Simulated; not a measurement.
| atom | x (Å) | y (Å) | z (Å) |
| --- | --- | --- | --- |
| C | 0.2135 | -0.9587 | 0.9456 |
| C | -0.0498 | 0.2389 | -0.0710 |
| Al | -0.7363 | 1.6320 | -1.1248 |
| Al | -1.6302 | -1.1753 | 0.1471 |
| B | 0.2844 | 0.4796 | 1.3728 |
| H | 0.5240 | 1.2937 | 2.2183 |
| H | 1.0611 | -1.6509 | 0.8264 |

Geometry: B3LYP-D3(BJ)/def2-SVPD.

These are results of isolated molecule in a Gaussian basis; Kohn-Sham density functional theory, functional PBE0, not measurements.

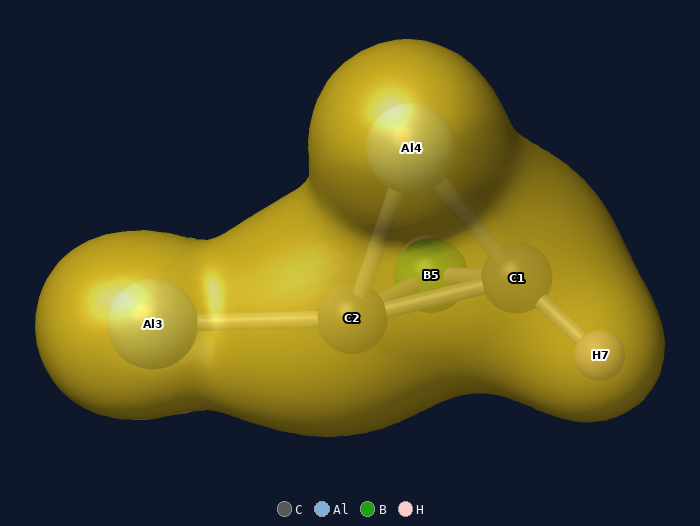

C₂H₂Al₂B (charge −1). Isosurface of the total electron density at 0.2 e/Å³ (yellow), seen from one side.

> What does this surface tell about the bonding?

At this value the surface is in one piece. It bridges the sampled C–B (1.50 Å), C–C (1.59 Å), C–Al (1.88 Å) and C–H (1.10 Å) contacts, where the density stays above the isovalue. On the grid the lowest density along these lines, outside the cores, is 1.2 e/Å³ (C–B, 1.50 Å), 1.3 e/Å³ (C–C, 1.59 Å), 0.6 e/Å³ (C–Al, 1.88 Å) and 1.8 e/Å³ (C–H, 1.10 Å).

The run behind this (7 atoms in its input) took 7.5 s (wall time) on 2 threads of Arm Neoverse V1. Command: `dft run input.yaml --threads 2 --pin off --max-ram 4350MiB --events-out events.jsonl --progress --plain --runs-dir runs`. The host was shared with other jobs. The program was a development build.
